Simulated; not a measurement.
**From PBE to G0W0: Sb (honeycomb multilayer)**

Wanted: the gap of Sb (honeycomb multilayer) with a many-body correction, and the time that it takes.

Main program and level: unnamed code; PBE, then G0W0 on it, plane waves, PAW.

### Step 1. The starting structure

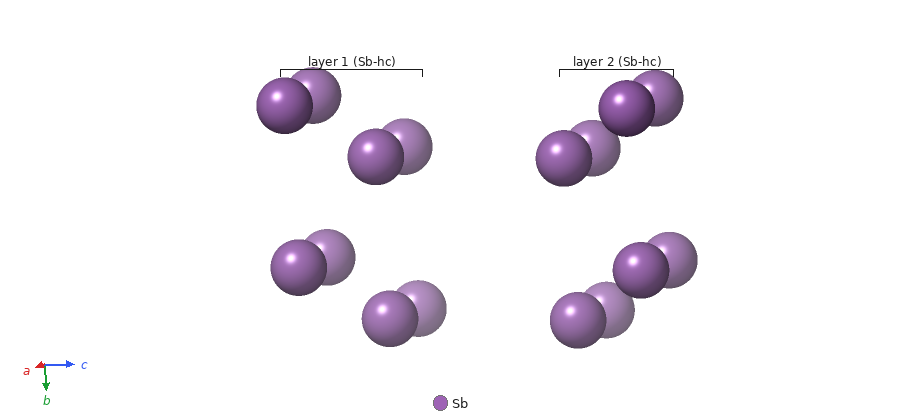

The starting structure, seen from the side, with the c axis across the page (antimony purple). 2×2×1 cells are drawn.

The cell holds 4 atoms: 4 Sb. Its edges and angles: a = 4.078 Å, b = 4.078 Å, c = 37.800 Å, α = 90.0°, β = 90.0°, γ = 120.0°. Regions: layer 1 (Sb-hc), 2 atoms (2 Sb); layer 2 (Sb-hc), 2 atoms (2 Sb). Vacuum lies along c.

The structure was relaxed with PBE-D3(BJ). The runs that relaxed it are not among those shown. Spin-orbit coupling is left out unless a step names it. The Coulomb interaction is cut off across the vacuum.

### Step 2. Bands along the symmetry lines

Levels along a band path and on the mesh show where this functional puts the band edges.

This step: DFT, PBE, plane waves, PAW; PAW set soft_1.

Input file input.yaml:

```yaml
crystal:
  lattice:
    - [4.078463948, 0.0, 0.0]
    - [-2.039231974, 3.5320533874, 0.0]
    - [0.0, 0.0, 37.8]
  atoms:
    - { symbol: Sb, position: [0.3333333333, 0.6666666667, 0.4468740392] }
    - { symbol: Sb, position: [0.6666666667, 0.3333333333, 0.4033444523] }
    - { symbol: Sb, position: [0.6666666667, 0.3333333333, 0.5966555477] }
    - { symbol: Sb, position: [0.3333333333, 0.6666666667, 0.5531259608] }
  periodic: [true, true, false]
kpoints:
  mp_grid: { grid: [6, 6, 1] }
  band_path:
    path:
      - [0, 0, 0]
      - [0.5, 0, 0]
      - [0.3333333333333, 0.3333333333333, 0]
      - [0, 0, 0]
    npoints: 10
hamiltonian:
  xc: pbe
  pseudopotentials: { kind: paw, paw: { folder: soft_1 } }
scf:
  occupations: { method: fermi_dirac, width: 0.02 }
  n_extra_bands: 5
output:
  eigenvalues: true
  write_density: true
  write_potential: true
  elf: true
  volumetric_format: npy
```

Command:

```console
dft run input.yaml --threads 4 --pin off --max-ram 17510MiB --backend cpu --events-out ev --progress --plain --runs-dir out
```

Numbers of over 12 decimals in the logs are rounded to 6 here.

The program printed:

```text
scf.n_extra_bands = 5 over 30 filled bands (N_el = 60.0): the run solves 35 bands
Engine: dft, aarch64-unknown-linux-gnu
Pseudopotentials: kind: paw
Pseudopotential: Sb, paw, valence charge 15, recommended cutoff 420 eV (normal), soft_1/Sb.paw
Functional definition: PBE
  parameter kappa = 0.804
  parameter beta = 0.066725
  exchange = pbe_x(kappa = kappa, mu = beta*pi^2/3)
  correlation = pbe_c(beta = beta)
Crystal: 4 atoms, lattice volume = 544.522 Å³
Basis set: ecut = 420 eV, 10591 PW (Γ)
Bands: 35, of which v1, the nominal top of the filled ones, is band 30 counted from 1 (29 counted from 0)
Symmetry: 12 space group operations
Space group: P-6m2 (ITA 187), of the structure as read, at distance tolerance 8.2e-5 Å
k-points: 7 of 36 (time reversal used)
Non-local potential: Sb, projectors of the file, l = 0: 2, l = 1: 2, l = 2: 2, l = 3: 1
PAW form: soft (Blöchl's): semilocal exchange-correlation on the pseudo side does not see the compensation charge
PAW one-centre angular grid: Sb, 590 points (default); XC on 64 Gauss nodes
Initial density: superposition of atomic densities (neutral atoms: chi_scale 0, normalization atom)
Initial wavefunctions: pseudopotential atomic-orbital guess
Functional: x = pbe(κ = 0.804, μ = 0.219515), c = pbe(β = 0.066725)
iter 1 solved again at ethr=8.11e-4 eV; its pass at ethr=3.10e-3 eV (dr2=4.86e-1 eV) is discarded
SCF iter   1: F=—  HF=-25937.971853 eV  |F-HF|=—  |Δ(HF+E_count)|=         —  Δρ=9.20e-3  dr2=4.88e-1  ethr=8.11e-4  ⟨swp⟩=2.0  Hψ=1801  notcnv=0
preconditioner: auto → Resta (q_TF=auto, 1.889 Å⁻¹)  ε∞=2.0  [insulator: Δε(μ)=1.015 eV  Ē_g=7.160 eV  σ=0.020 eV  W_gap=1.00  n_scr=64 (ndim 8)  ℏωp=7.1 eV  f_vac=0.692  D(μ)=0.00/eV (n_scr^D=0)  ε∞_Penn≈2.0  vacuum switching on, ρ_ref=3.7e-3 e/Å³]
SCF iter   2: F=—  HF=-25937.921025 eV  |F-HF|=—  |Δ(HF+E_count)|=   5.08e-2  Δρ=5.00e-3  dr2=1.36e-1  ethr=8.11e-4  ⟨swp⟩=2.7  Hψ=317  notcnv=0
SCF iter   3: F=—  HF=-25937.912549 eV  |F-HF|=—  |Δ(HF+E_count)|=   8.48e-3  Δρ=7.20e-4  dr2=1.75e-2  ethr=2.27e-4  ⟨swp⟩=3.6  Hψ=448  notcnv=0
SCF iter   4: F=—  HF=-25937.911605 eV  |F-HF|=—  |Δ(HF+E_count)|=   9.44e-4  Δρ=4.98e-4  dr2=6.64e-3  ethr=2.92e-5  ⟨swp⟩=4.0  Hψ=397  notcnv=0
SCF iter   5: F=—  HF=-25937.911487 eV  |F-HF|=—  |Δ(HF+E_count)|=   1.18e-4  Δρ=1.57e-4  dr2=5.05e-4  ethr=1.11e-5  ⟨swp⟩=2.4  Hψ=318  notcnv=0
SCF iter   6: F=—  HF=-25937.911545 eV  |F-HF|=—  |Δ(HF+E_count)|=   5.80e-5  Δρ=3.91e-5  dr2=6.01e-5  ethr=8.41e-7  ⟨swp⟩=2.4  Hψ=310  notcnv=0
SCF iter   7: F=—  HF=-25937.911650 eV  |F-HF|=—  |Δ(HF+E_count)|=   1.05e-4  Δρ=8.61e-6  dr2=6.24e-7  ethr=1.00e-7  ⟨swp⟩=2.9  Hψ=427  notcnv=0
SCF iter   8: F=-25937.911651 eV  HF=-25937.911651 eV  |F-HF|=2.40e-9  |Δ(HF+E_count)|=   1.03e-6  Δρ=2.54e-6  dr2=5.36e-8  ethr=1.67e-10  ⟨swp⟩=9.3  Hψ=1091  notcnv=0
SCF 1 converged in 8 iterations: F = -25937.911651 eV  dr2 = 5.36e-8
  greatest PAW one-centre occupation: 0.996 electrons in one spin orbital (limit 2), on the Sb atom at site 1 (counted from 0), in its partial waves of l = 2
NSCF: frozen V_eff on 31 k-points
WARN: The output density's exchange-correlation potential varies sharply where the density is thin. Do not read a vacuum level from v_tot or v_xc, or from such a field of the output density. On a cell that repeats whose density bears no net charge and no dipole along the vacuum's axis use v_es (v_loc + v_h of the components); under efield.dipole_correction with no amplitude use v_es + v_field, which holds any externa [...]
SCF converged after 8 iterations
Free energy (F): -25937.911651 eV
Harris-Foulkes:  -25937.911651 eV  (|F-HF|=2.40e-9)
Internal energy: -25937.911651 eV  (E = F + TS)
E sigma→0 (E₀):  -25937.911651 eV
Fermi energy:    -4.268695 eV
--- Per-component energies (eV) ---
  E_band       = -1515.705549
  E_kinetic    = 649.081035
  E_local      = -143743.129818  (includes V_loc(G=0)·N_el)
  E_nonlocal   = 1558.932999
  E_hartree    = 70903.860872
  E_xc         = -393.494490
  E_vxc        = -360.202903  (∫ρ·V_xc dr)
  E_paw        = -18174.390860  (= ΣΔE_a)
  E_vpaw       = -1428.100891  (= ΣTr[D̂ρ^β])
  E_aug_tail   = 0.000551  (compensation charges beyond the density's cutoff)
  E_ewald      = 63261.228059
  E_smearing   = -0.000000  (= −TS)
  E_closure    = 0.000000  (closes the sum)
  Σ components = -25937.911651   (vs F -25937.911651, Δ=0.00e0)
--- Band table (eV; the first three rows and the last of 7) ---
  k-point 0: bands = [... 26 lower, -4.7701, -4.7701, -4.7161, -4.7161, -3.2116, -2.7701, -2.0156, -2.0156, ... 1 higher]
  k-point 1: bands = [... 26 lower, -5.8632, -5.3368, -5.2830, -4.8405, -3.1020, -2.8230, -1.5620, -1.5472, ... 1 higher]
  k-point 2: bands = [... 26 lower, -6.0849, -6.0314, -6.0250, -5.3838, -3.8008, -3.2000, -1.9941, -1.3739, ... 1 higher]
  k-point 6: bands = [... 26 lower, -7.0799, -6.7359, -6.5935, -6.3029, -3.6241, -3.1581, -1.6666, -1.6562, ... 1 higher]
```

Run time: 9.4 s. Hardware: 4 threads of Arm Neoverse V1, shared host; peak memory 0.9 GiB; 36 s of CPU time.

Reading the cycles: dr2 is the Hartree energy of the density residual (eV), the measure of convergence; HF is the Harris–Foulkes estimate of the energy, which meets the free energy F at convergence.

Numbers from this step:

```
filled bands                    : 30
gap                             : 0.9153 eV
valence top at                  : Γ
conduction bottom at            : k = (0.000, 0.333, 0.000)
least direct gap                : 1.352 eV
cell height                     : 37.8 Å
thickness between outer atoms   : 7.307 Å
ionisation potential (top face) : 4.716 eV
electron affinity (top face)    : 3.801 eV
```

Over mesh and path the gap is 0.915 eV, from k = Γ to k = (0.000, 0.333, 0.000). The least direct gap found is 1.352 eV, at k = (0.250, 0.000, 0.000). The program's warnings for this run: xc potential rough in thin density.

The electronic bands at the labelled points (eV, zero at the top of the highest nominally filled band):

| point | band 27 | band 28 | band 29 | band 30 | band 31 | band 32 | band 33 | band 34 |
| --- | --- | --- | --- | --- | --- | --- | --- | --- |
| Γ | -0.05 | -0.05 | 0.00 | 0.00 | 1.50 | 1.95 | 2.70 | 2.70 |
| M | -1.91 | -1.66 | -1.60 | -1.38 | 1.38 | 1.77 | 1.85 | 2.84 |
| K | -2.36 | -2.02 | -1.88 | -1.59 | 1.09 | 1.56 | 3.05 | 3.06 |
| Γ | -0.05 | -0.05 | 0.00 | 0.00 | 1.50 | 1.95 | 2.70 | 2.70 |

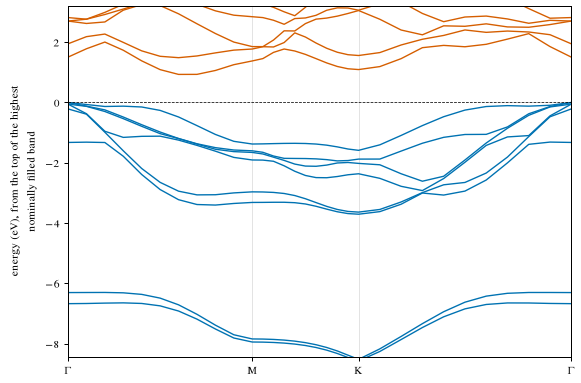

Electronic bands along the path; lines of filled and empty bands in two colours.

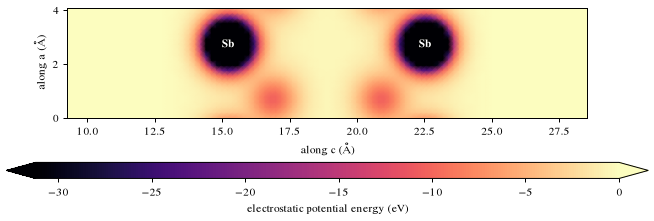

Electrostatic potential energy in the ca plane at fractional y = 0.333, with atoms of Sb within 0.2 Å of it. With pseudopotentials it is smooth inside the atoms' cores, unlike the true potential. The far vacuum is left out of the map.

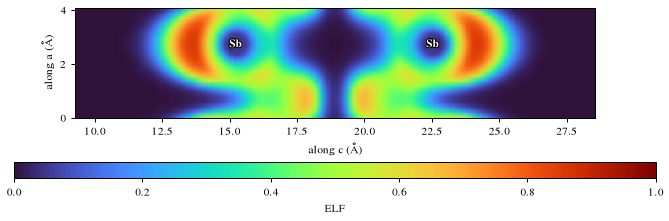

ELF in the ca plane at fractional y = 0.333, with atoms of Sb within 0.2 Å of it. It is the smooth field of the valence electrons, not physical close to the nuclei. The far vacuum is left out of the map.

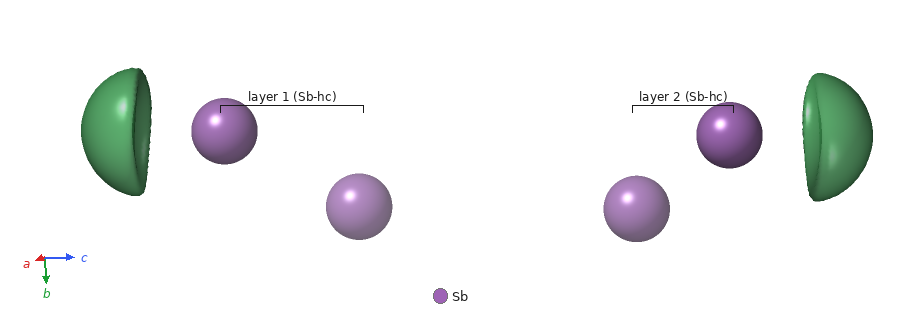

Surface of ELF = 0.78.

### Step 3. One-shot GW

G0W0 replaces the xc potential by a self-energy built once from the orbitals of the start. Levels are corrected in the window of bands that the input names, at points of the mesh.

This step: G0W0 on PBE, plane waves, PAW; PAW set soft_1.

input.yaml, the sections that differ from step 2:

```yaml
kpoints:
  mp_grid: { grid: [3, 3, 1] }
scf:
  occupations: { method: fixed }
  convergence: { dr2_threshold: 1.0e-10 }
gw:
  n_empty_bands: 647
  ecut_chi: 65.0
  qp_bands: [v2, c2]
  qp_kpoints: band_edges
  screening: { model: contour_deformation }
# crystal, hamiltonian: as in step 2
# output: removed
```

The program printed:

```text
[...]
Crystal: 4 atoms, lattice volume = 544.522 Å³
Basis set: ecut = 420 eV, 10591 PW (Γ)
Bands: 36, of which v1, the nominal top of the filled ones, is band 30 counted from 1 (29 counted from 0)
Symmetry: 12 space group operations
[...]
k-points: 3 of 9 (time reversal used)
[...]
SCF iter  11: F=-25937.165783 eV  HF=-25937.165783 eV  |F-HF|=1.09e-10  |Δ(HF+E_count)|=  2.91e-11  Δρ=2.79e-8  dr2=3.99e-12  ethr=1.00e-12  ⟨swp⟩=13.3  Hψ=612  notcnv=0
SCF 1 converged in 11 iterations: F = -25937.165783 eV  dr2 = 3.99e-12
[...]
NSCF: frozen V_eff on 3 k-points
G₀W₀ screening: q 1/3
[... further progress lines ...]
[...]
SCF converged after 11 iterations
Free energy (F): -25937.165783 eV
[...]
Internal energy: -25937.165783 eV  (E = F + TS)
E sigma→0 (E₀):  -25937.165783 eV
Fermi energy:    -4.521325 eV
[...]
--- Band table (eV) ---
  k-point 0: bands = [... 26 lower, -4.5765, -4.5765, -4.5213, -4.5213, -3.0414, -2.5928, -1.8315, -1.8315, ... 2 higher]
  k-point 1: bands = [... 26 lower, -5.8941, -5.8638, -5.8397, -5.2126, -3.6296, -3.0258, -1.8298, -1.2101, ... 2 higher]
  k-point 2: bands = [... 26 lower, -6.9156, -6.5675, -6.4241, -6.1280, -3.4491, -2.9796, -1.5154, -1.5067, ... 2 higher]
--- G₀W₀: contour deformation, 7 samples at zero and on the imaginary axis and 1 off it, 9 q-points, 647 empty bands' worth ---
  eigenvalues of the whole cell's RPA ε∞ on this k-mesh (on a slab, of 1 + 4πα/V) = 1.2424, 10.0304, 10.0304; static W/v taken at q = 0 is 0.246287
  bands read: the sum over 677 bands ends inside a degenerate multiplet in 1 slot, whose members it reads at an even weight; the widest, k=0: bands 677 to 678 (counted from 1) at 1/2 each
  gw.qp_kpoints: band_edges: 3 of 3 stored k-points solved, in 1 pass; an edge of the gap read off the rows below is read off those points alone
    ik  band        ε_KS         Σx   Σc(E_QP)       V_xc       Z   E_QP_lin       E_QP  E_QP is
     0    29     -4.5213   -15.3687     1.2947   -13.8483  0.7169    -4.7486    -4.7471  root
     0    30     -4.5213   -15.3687     1.2947   -13.8483  0.7169    -4.7486    -4.7471  root
     0    31     -3.0414    -8.7019    -3.8064   -12.6941  0.7310    -2.8543    -2.8556  root
     0    32     -2.5928    -8.7468    -4.1359   -13.1931  0.7168    -2.2791    -2.2824  root
     1    29     -5.8397   -15.0019     1.6941   -13.0278  0.6975    -6.1212    -6.1196  root
     1    30     -5.2126   -13.8335     1.0530   -12.6176  0.7107    -5.3772    -5.3755  root
     1    31     -3.6296    -7.2420    -3.2728   -10.5013  0.7327    -3.6432    -3.6432  root
     1    32     -3.0258    -7.5221    -3.5501   -11.1611  0.7170    -2.9366    -2.9370  root
     2    29     -6.4241   -14.2750     1.7964   -12.2186  0.6736    -6.6932    -6.6841  root
     2    30     -6.1280   -14.2311     1.4881   -12.5324  0.7007    -6.3404    -6.3386  root
     2    31     -3.4491    -6.5863    -3.2559    -9.8188  0.7280    -3.4726    -3.4726  root
     2    32     -2.9796    -6.9865    -3.4449   -10.4770  0.7101    -2.9340    -2.9342  root
```

Elapsed: 3.9 min, on 4 threads; peak memory 6.6 GiB.

This step gave:

- bands summed: 677
- plane waves in the screening matrix: 667
- q-points in the mesh: 9
- G0W0 gap over the corrected points: 1.104 eV
- k of the valence top: 0, 0, 0
- k of the conduction bottom: 0, 0.3333, 0
- starting gap on the mesh: 0.8917 eV
- Z at the valence top: 0.7169
- Z at the conduction bottom: 0.7327
- least direct G0W0 gap over the corrected points: 1.732 eV

Over all 3 irreducible mesh points the G0W0 gap is 1.104 eV, from k = Γ to k = (0.000, 0.333, 0.000). The PBE gap of this run on the mesh is 0.892 eV. The two states that bound the G0W0 gap lie that far apart at the start, so the correction of the gap is 1.104 − 0.892 = +0.212 eV. The start of this run differs from the step before in mesh (6×6×1 and 3×3×1).

Labels follow the order of the start: v1 is the top filled band, c1 the lowest empty one; levels that stay degenerate share a row, the window can cut a multiplet, doubted levels are not marked in this list, bands outside the window were not corrected, and the list may be a part of the corrected levels. Levels before and after the correction, in eV, zero at the valence-band top of each column:

|  | conduction bottom | valence top |
| --- | --- | --- |
| Kohn-Sham | 0.89 | 0.00 |
| G0W0 | 1.10 | 0.00 |

|  | level | occupation | energy (eV) |
| --- | --- | --- | --- |
| Kohn-Sham | Γ v2-v1 | 2 | 0.000 |
| Kohn-Sham | Γ c1 | 0 | 1.480 |
| Kohn-Sham | Γ c2 | 0 | 1.929 |
| Kohn-Sham | (0 0.333 0) v2 | 2 | -1.318 |
| Kohn-Sham | (0 0.333 0) v1 | 2 | -0.691 |
| Kohn-Sham | (0 0.333 0) c1 | 0 | 0.892 |
| Kohn-Sham | (0 0.333 0) c2 | 0 | 1.495 |
| G0W0 | Γ v2-v1 | 2 | 0.000 |
| G0W0 | Γ c1 | 0 | 1.891 |
| G0W0 | Γ c2 | 0 | 2.465 |
| G0W0 | (0 0.333 0) v2 | 2 | -1.373 |
| G0W0 | (0 0.333 0) v1 | 2 | -0.628 |
| G0W0 | (0 0.333 0) c1 | 0 | 1.104 |
| G0W0 | (0 0.333 0) c2 | 0 | 1.810 |

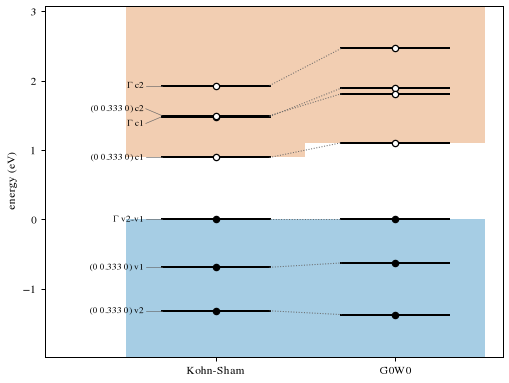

Levels before and after the correction. Shaded: valence and conduction bands. Filled marks are occupied levels, open marks empty ones.

The parts of the quasiparticle energy for the two states that bound the G0W0 gap, in eV on the run's own scale (QP = start + Σx + Σc − Vxc, with Σc at the quasiparticle energy):

| edge | k | band | start | Σx | Σc | Vxc | Z | QP |
| --- | --- | --- | --- | --- | --- | --- | --- | --- |
| valence top | Γ | 29 | −4.521 | −15.369 | 1.295 | −13.848 | 0.717 | −4.747 |
| conduction bottom | (0.000, 0.333, 0.000) | 31 | −3.630 | −7.242 | −3.273 | −10.501 | 0.733 | −3.643 |

(Part 1 of 2 ends here.)

[Paths, hosts, dates, memory and timing lines, banners, echoed tables and standing remarks are left out of the program output.]

[Logs are printed without paths, hosts, clocks, repeated set-up lines and the standing remarks that a program may print on its own settings, such as how far it seeks lower states.]

[Runs of the session that timed out or met a known fault of the program may be left out.]

[Cells called generated may have been cut or substituted from an entry of the Crystallography Open Database or the Materials Project.]

[Hosts, paths, dates, database ids (printed as entryN), source tags and the programs' standing remarks are cut or masked in the printed files.]
